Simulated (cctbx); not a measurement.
# What bonding does to the structure factors of NiSi

NiSi, orthorhombic, space group Pnma (No. 62); a = 5.168 Å, b = 3.382 Å and c = 5.644 Å. Static structure factors of the conventional cell, from a PBE density from GPAW (a 450 eV cutoff and 5 × 7 × 4 k-points), are set against those of free spherical atoms at the same places. The cell and the atoms were relaxed with PBE first. The run is spin-polarised and started ferromagnetic. The right panel gives the relative changes of the structure factors for X-rays and for electrons, without the weakest reflections.

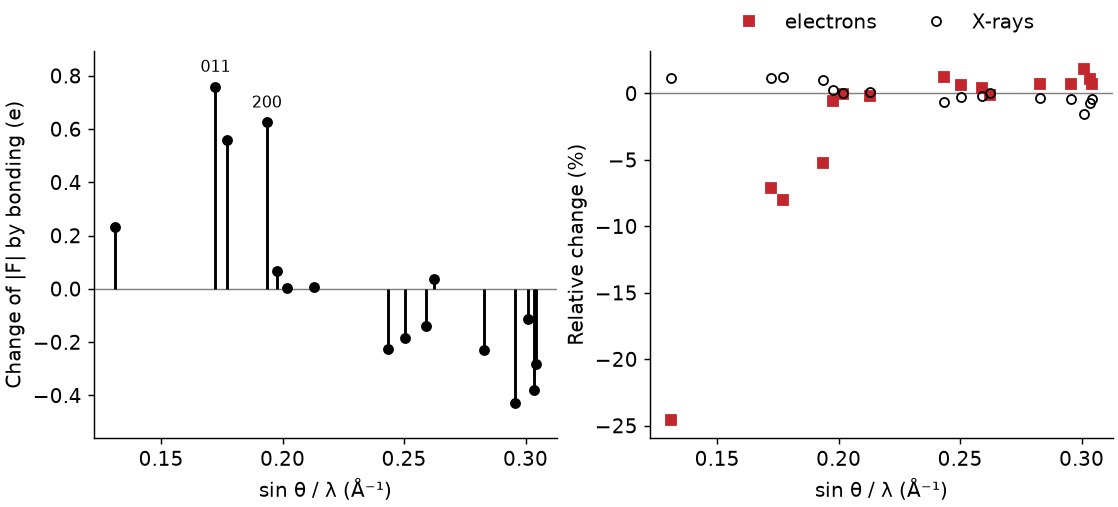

Among the reflections shown the largest change is on 011: |F| goes from 65.14 to 65.90 e, a change of +1.2 %. Electrons feel the nuclei and the electrons together, and at low angles the two nearly cancel, so the same change of density weighs more: for electrons the structure factor of 101 changes by −24.6 %, for X-rays by 1.2 %.

| reflection | d (Å) | free atoms (e) | crystal (e) | change (e) |
| --- | --- | --- | --- | --- |
| 101 | 3.812 | 20.09 | 20.33 | 0.232 |
| 011 | 2.901 | 65.14 | 65.90 | 0.760 |
| 002 | 2.822 | 45.88 | 46.44 | 0.559 |
| 200 | 2.584 | 63.96 | 64.58 | 0.626 |
| 111 | 2.530 | 28.85 | 28.92 | 0.069 |
| 102 | 2.477 | 33.23 | 33.24 | 0.005 |
| 201 | 2.349 | 6.92 | 6.93 | 0.007 |
| 210 | 2.053 | 35.67 | 35.44 | −0.227 |

Unless a measurement is named, the values are calculated.

Measured cost of this study's runs, whether or not they are used above (SiNi), on shared hosts:

| program | run | level | atoms | k-mesh | cutoff | hardware | wall time |
| --- | --- | --- | --- | --- | --- | --- | --- |
| GPAW | SCF and density | PBE, spin-polarised | 8 | 7×5×4 | 450 eV | 8 MPI ranks of Arm Neoverse N1 | 1.9 min |
| cctbx | structure factors | – | – | – | – | 1 thread of Arm Neoverse N1 | 0.46 s |

Each time is that of one step. Some steps read the files of earlier runs, which need not all be listed here.
